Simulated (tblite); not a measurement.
## CHF3NSi (charge −1): geometry relaxation

CHF3NSi, charge −1, computed with GFN2-xTB geometry optimisation, gas phase (tblite 0.8.0).

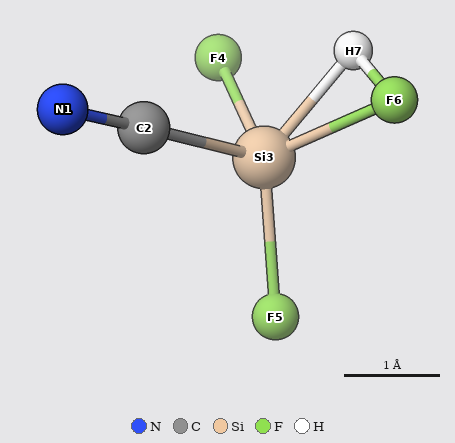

Figure 1. The starting structure (ball-and-stick view, seen at a tilt; atoms are numbered from 1 in the order of the input).

Results in brief:

```csv
quantity,value
outcome,converged
total energy,−594.8525 eV
hardware,"1 CPU thread, shared host"
peak memory,0.18 GiB
```

Input:
```
{"job": {"xc": "GFN2-xTB", "basis": "xTB", "kind": "relax"}, "charge": -1, "multiplicity": 1}
N      2.529800     0.147200     0.110200
C      1.358600    -0.007600     0.009600
Si    -0.413700    -0.286500    -0.141500
F     -0.797600    -0.829200     1.415600
F     -0.629600    -1.165800    -1.564000
F     -0.963500     1.302400    -0.369200
H     -1.080700     0.844300     0.512300
```

The first line tells a small driver script what to run in tblite; the rest is the geometry in Å.

Command:
```bash
OMP_NUM_THREADS=1 python <driver script> task.json out
```

The program's output:
```
step      E/eV     max force
  0    -584.22248   14.645
  1    -588.32321   12.154
  2    -590.98292    5.546
  3    -592.23037    3.838
  4    -592.82509    2.712
  5    -593.11240    2.322
  6    -593.37350    1.617
  7    -593.61539    1.771
  8    -593.89668    2.137
  9    -594.28605    3.224
 10    -594.52978    2.603
 11    -594.65888    1.265
 12    -594.72213    0.584
 13    -594.75075    0.680
 14    -594.77903    0.830
 15    -594.80053    0.732
 16    -594.81310    0.241
 17    -594.81698    0.196
 18    -594.81925    0.171
 19    -594.82260    0.230
 20    -594.82729    0.315
 21    -594.83326    0.323
 22    -594.83894    0.269
 23    -594.84252    0.165
 24    -594.84480    0.177
 25    -594.84711    0.190
 26    -594.84887    0.157
 27    -594.85014    0.142
 28    -594.85109    0.116
 29    -594.85176    0.123
 30    -594.85214    0.079
 31    -594.85230    0.033
 32    -594.85237    0.026
 33    -594.85242    0.028
 34    -594.85246    0.023
 35    -594.85248    0.008
 36    -594.85248    0.007
 37    -594.85248    0.008
 38    -594.85249    0.012
 39    -594.85250    0.012
 40    -594.85251    0.009
 41    -594.85251    0.008
 42    -594.85252    0.007
 43    -594.85252    0.006
 44    -594.85253    0.006
 45    -594.85253    0.006
 46    -594.85253    0.003
```

Trajectory as extended XYZ (Å, eV, eV/Å), 12 frames, from step=0 to step=46:
```
7
Properties=species:S:1:pos:R:3:forces:R:3 step=0 energy=-584.22248
N     2.5298    0.1472    0.1102    1.1920  -0.0850  -0.2230
C     1.3586   -0.0076    0.0096   -1.5080   0.2590   0.5530
Si   -0.4137   -0.2865   -0.1415    1.7640  -3.0100   0.2810
F    -0.7976   -0.8292    1.4156    0.2980  -3.5430   2.9150
F    -0.6296   -1.1658   -1.5640   -0.3660   0.1900   0.1330
F    -0.9635    1.3024   -0.3692   -0.2490  10.1070 -10.5950
H    -1.0807    0.8443    0.5123   -1.1300  -3.9180   6.9360
7
Properties=species:S:1:pos:R:3:forces:R:3 step=4 energy=-592.82509
N     2.5335    0.1459    0.1013   -2.6880  -0.3250  -0.1530
C     1.3789   -0.0160    0.0230    2.5550   0.0440   0.0010
Si   -0.4705   -0.2569   -0.0510   -0.1340   1.0420  -0.2480
F    -0.7345   -1.1140    1.5264    0.7240  -1.3960  -1.0850
F    -0.6357   -1.1418   -1.4884   -0.0210   0.6220   1.7350
F    -0.9385    1.7465   -0.9213    0.5850  -0.9200  -0.6080
H    -1.1298    0.6412    0.7830   -1.0200   0.9330   0.3570
7
Properties=species:S:1:pos:R:3:forces:R:3 step=8 energy=-593.89668
N     2.4994    0.1365    0.0959   -1.0240  -0.3260  -0.1130
C     1.3604   -0.0373    0.0135    1.9570   0.8130   0.2750
Si   -0.4669   -0.0535    0.0185   -1.2940   0.6300   1.0380
F    -0.5776   -1.4070    1.3149    0.1730   0.9350  -1.2150
F    -0.6709   -1.0540   -1.2051   -0.5460  -0.2730  -0.4240
F    -0.8160    1.6970   -1.1734    0.5010  -1.5530   0.7950
H    -1.3251    0.7232    0.9086    0.2330  -0.2260  -0.3550
7
Properties=species:S:1:pos:R:3:forces:R:3 step=12 energy=-594.72213
N     2.5256    0.1139    0.0904    0.2150  -0.0250  -0.0020
C     1.3827    0.0451    0.0366   -0.3600   0.3600   0.1260
Si   -0.5108    0.0156    0.0409    0.1710   0.0770  -0.3070
F    -0.5300   -1.3140    1.0977   -0.0910   0.0660   0.2070
F    -0.7604   -1.0395   -1.1842   -0.3080   0.2130  -0.1420
F    -0.7146    1.3689   -1.0089    0.3510  -0.3060  -0.3200
H    -1.3892    0.8148    0.9003    0.0220  -0.3840   0.4390
7
Properties=species:S:1:pos:R:3:forces:R:3 step=16 energy=-594.81310
N     2.5259    0.1086    0.0886   -0.0870   0.0880   0.0360
C     1.3777    0.1149    0.0643   -0.0200  -0.0300   0.0590
Si   -0.5101    0.0250    0.0199    0.0730  -0.1520   0.1720
F    -0.5342   -1.3041    1.1163    0.0530   0.1010  -0.1900
F    -0.8292   -1.0033   -1.2082   -0.1740  -0.0190   0.0780
F    -0.6443    1.3186   -1.0765    0.0350   0.0390   0.0060
H    -1.3825    0.7451    0.9685    0.1200  -0.0260  -0.1610
7
Properties=species:S:1:pos:R:3:forces:R:3 step=20 energy=-594.82729
N     2.5209    0.1277    0.0972    0.1310   0.0820   0.0560
C     1.3742    0.1195    0.0814   -0.0620  -0.0220  -0.0070
Si   -0.5052    0.0143    0.0280    0.0880   0.0740  -0.2930
F    -0.5183   -1.3063    1.0868    0.0270  -0.1910   0.1630
F    -0.8814   -1.0027   -1.1892   -0.1520  -0.0440  -0.0530
F    -0.6202    1.3118   -1.0844    0.0390  -0.0140   0.0670
H    -1.3667    0.7406    0.9531   -0.0710   0.1160   0.0660
7
Properties=species:S:1:pos:R:3:forces:R:3 step=25 energy=-594.84711
N     2.5279    0.1901    0.1356   -0.0270   0.0450   0.0720
C     1.3820    0.1263    0.1052    0.0820  -0.0580  -0.1220
Si   -0.4944   -0.0047    0.0005   -0.0960  -0.0260   0.1620
F    -0.4803   -1.3451    1.0662   -0.0060   0.0550  -0.0210
F    -1.0327   -1.0024   -1.1723    0.0040   0.0860   0.0040
F    -0.5566    1.2958   -1.1007   -0.0010  -0.0340  -0.0380
H    -1.3425    0.7448    0.9384    0.0450  -0.0680  -0.0570
7
Properties=species:S:1:pos:R:3:forces:R:3 step=29 energy=-594.85176
N     2.5306    0.2137    0.1590   -0.0180   0.0120   0.0140
C     1.3893    0.1142    0.0855   -0.0210  -0.0310  -0.0080
Si   -0.4941   -0.0129    0.0063    0.0550   0.0490  -0.0980
F    -0.4733   -1.3498    1.0642   -0.0130   0.0060   0.0110
F    -1.0663   -0.9877   -1.1684    0.0010  -0.0050   0.0360
F    -0.5443    1.2855   -1.1065   -0.0040  -0.0070   0.0190
H    -1.3385    0.7420    0.9328   -0.0010  -0.0250   0.0260
7
Properties=species:S:1:pos:R:3:forces:R:3 step=33 energy=-594.85242
N     2.5292    0.2201    0.1655    0.0010  -0.0020   0.0070
C     1.3899    0.1085    0.0812    0.0120  -0.0010  -0.0050
Si   -0.4907   -0.0117    0.0007   -0.0220   0.0010   0.0180
F    -0.4736   -1.3482    1.0652    0.0030   0.0140  -0.0140
F    -1.0737   -0.9871   -1.1657   -0.0010  -0.0160  -0.0050
F    -0.5426    1.2863   -1.1073    0.0010   0.0080  -0.0070
H    -1.3352    0.7370    0.9334    0.0060  -0.0040   0.0060
7
Properties=species:S:1:pos:R:3:forces:R:3 step=37 energy=-594.85248
N     2.5294    0.2195    0.1666   -0.0030  -0.0030   0.0040
C     1.3901    0.1078    0.0799   -0.0040   0.0030  -0.0020
Si   -0.4918   -0.0111    0.0007    0.0050  -0.0010  -0.0060
F    -0.4737   -1.3465    1.0643    0.0020  -0.0030   0.0010
F    -1.0724   -0.9887   -1.1659    0.0000   0.0010   0.0000
F    -0.5433    1.2871   -1.1076   -0.0040  -0.0010   0.0000
H    -1.3350    0.7367    0.9349    0.0030   0.0040   0.0020
7
Properties=species:S:1:pos:R:3:forces:R:3 step=41 energy=-594.85251
N     2.5283    0.2183    0.1699    0.0010   0.0010   0.0000
C     1.3892    0.1092    0.0786    0.0050  -0.0040   0.0050
Si   -0.4920   -0.0111   -0.0004    0.0020   0.0030   0.0020
F    -0.4719   -1.3468    1.0633    0.0000   0.0000  -0.0010
F    -1.0733   -0.9894   -1.1659   -0.0020   0.0010  -0.0040
F    -0.5449    1.2871   -1.1086   -0.0070  -0.0020  -0.0030
H    -1.3322    0.7377    0.9359    0.0010   0.0000   0.0000
7
Properties=species:S:1:pos:R:3:forces:R:3 step=46 energy=-594.85253
N     2.5285    0.2175    0.1720    0.0010   0.0010   0.0000
C     1.3895    0.1092    0.0792    0.0000   0.0010   0.0000
Si   -0.4919   -0.0108   -0.0009    0.0000  -0.0020  -0.0020
F    -0.4711   -1.3467    1.0625   -0.0020   0.0000  -0.0010
F    -1.0735   -0.9891   -1.1666    0.0010   0.0000   0.0020
F    -0.5481    1.2864   -1.1099    0.0000   0.0000   0.0000
H    -1.3300    0.7385    0.9368    0.0000   0.0010   0.0010
```

The GFN2-xTB geometry optimisation behind this (7 atoms in its input) took 0.15 s on one thread of Intel Xeon Platinum 8488C. The machine was shared with other jobs, which can slow a run.
